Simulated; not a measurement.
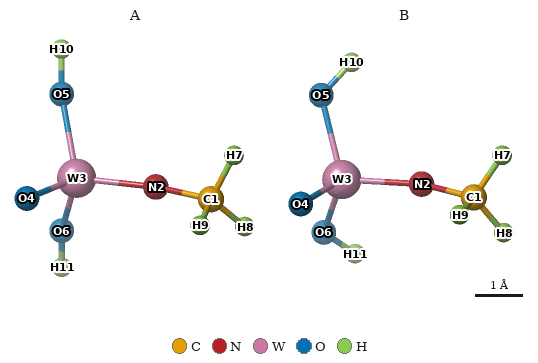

Two geometries of CH₅NO₃W, drawn at one scale. One is the start of a relaxation, the other its converged end. Style: ball-and-stick. Shown at a tilt.

Computed with an electronic-structure code, RKS PBE0-D4/def2-TZVP. Set-up: force threshold 0.005 eV/Å; at most 150 steps.

Which one is relaxed?

Structure B is the relaxed one. The start comes from GFN2-xTB. The atom that moves furthest after the best rigid fit is H11 (0.60 Å). Largest moves by element: H 0.60 Å, O 0.25 Å, N 0.19 Å, C 0.17 Å, W 0.09 Å. Near-neighbour distances that change, for instance: N2–W3 1.793 → 1.747 Å, W3–O4 1.697 → 1.710 Å, C1–N2 1.430 → 1.420 Å, O5–H10 0.964 → 0.958 Å. Among the angles between lasting bonds that change: W3–O5–H10 160.6° → 124.0°, W3–O6–H11 160.2° → 124.0°, C1–N2–W3 164.7° → 154.1°. The energy falls by 0.417 eV in 14 accepted moves (15 points after the start). The largest force component goes from 2.4 to 0.0023 eV/Å. The line search rejected the trial step at point 5 of the run, counted from 0. The forces were under the threshold at step 11 (counted from 0), but the run went on from there.

Cost: the PBE0-D4/def2-TZVP relaxation behind this (11 atoms in its input) took 76 s on 4 threads of Arm Neoverse V2. The command was `dft run in.yaml --threads 4 --pin off --events-out ev --progress --plain --max-ram 11315MiB`. The host was shared, and the program was a development build.
